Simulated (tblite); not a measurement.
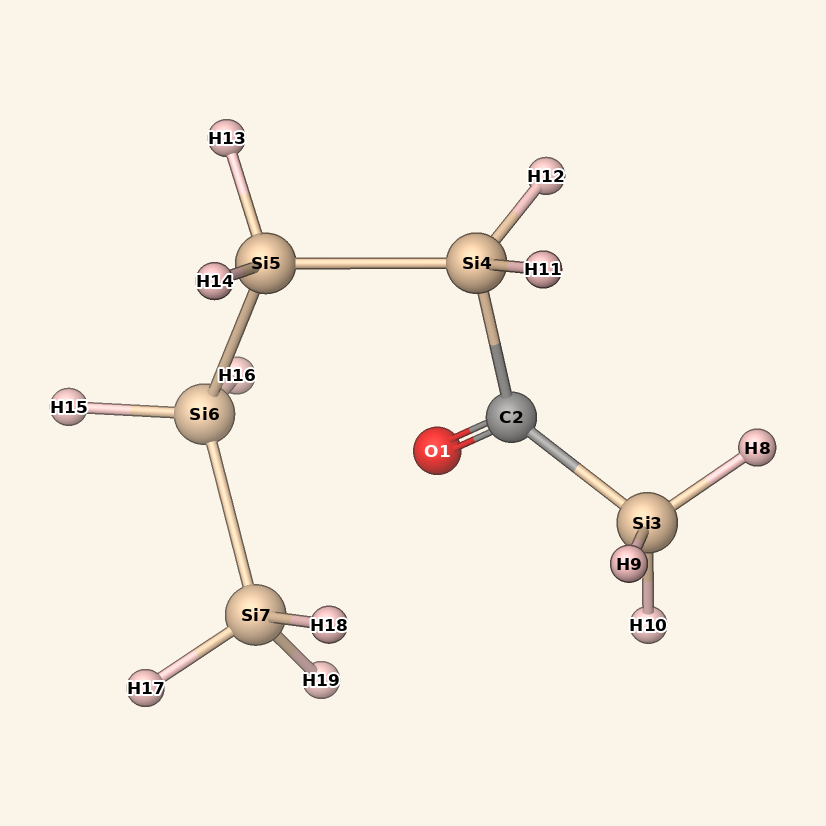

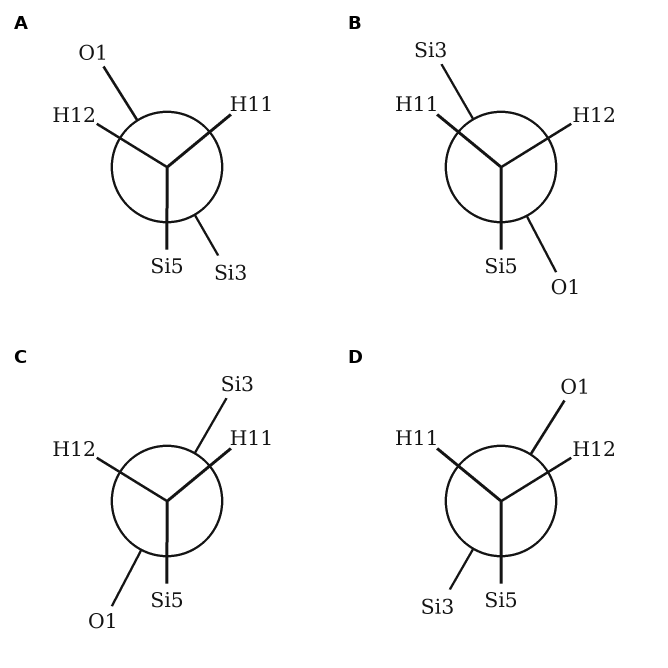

Depth is shown by fading: the farther an atom, the more it takes the colour of the background. Bonds that would overlap in a projection are set slightly apart. The geometry was computed by an optimisation with GFN2-xTB. A GFN2-xTB frequency run at this geometry shows a minimum.

Question: Which Newman projection shows the view along Si4–C2, with Si4 in front?

Answer: C. The torsion angle Si5–Si4–C2–Si3 is −150°, anticlinal.

The GFN2-xTB harmonic vibrations run behind this (19 atoms in its input) took 1.2 s on one thread of Arm Neoverse V1, with a peak memory of 0.18 GiB. The host was shared with other jobs, which can slow a run.
